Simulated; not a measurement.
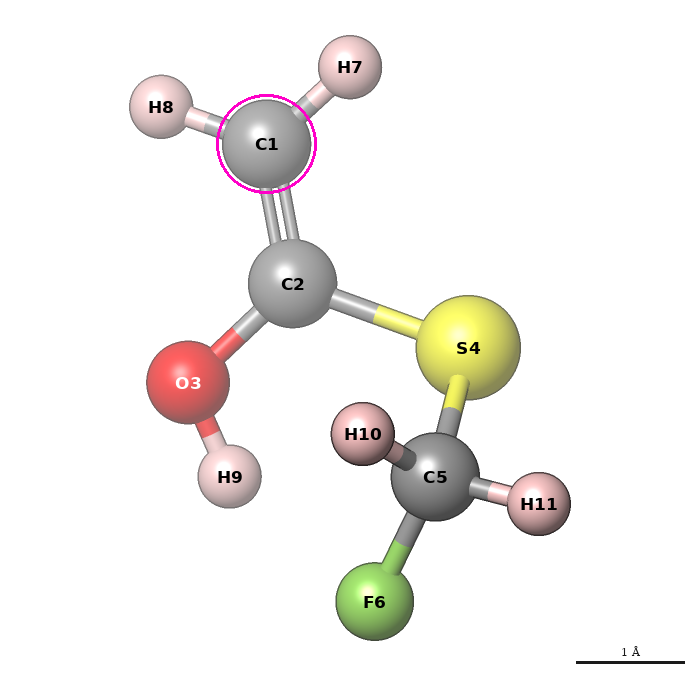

Orthographic view. Depth is shown by fading: the farther an atom, the more it takes the colour of the background. The geometry was computed by an optimisation with PBE0-D4/def2-TZVP. No frequency run is at hand to confirm it as a minimum.

Which atoms are bonded to the circled atom?

The circled atom is C1; it is bonded to C2, H7, H8.

What is the shortest path along bonds from the circled atom to F6?

C1–C2–S4–C5–F6, 4 bonds; through space the two are 4.54 Å apart.

Which two atoms are farthest apart in space?

H8 and H11, 5.64 Å.

Of S4 and C5, which is nearer the viewer?

C5; the bond to S4 points away from the viewer, so it looks shorter than its 1.79 Å.

The PBE0-D4/def2-TZVP relaxation behind this (11 atoms in its input) took 26 s on 4 threads of Intel Xeon Platinum 8488C. The host was shared, so the time is rough. The program was a development build.
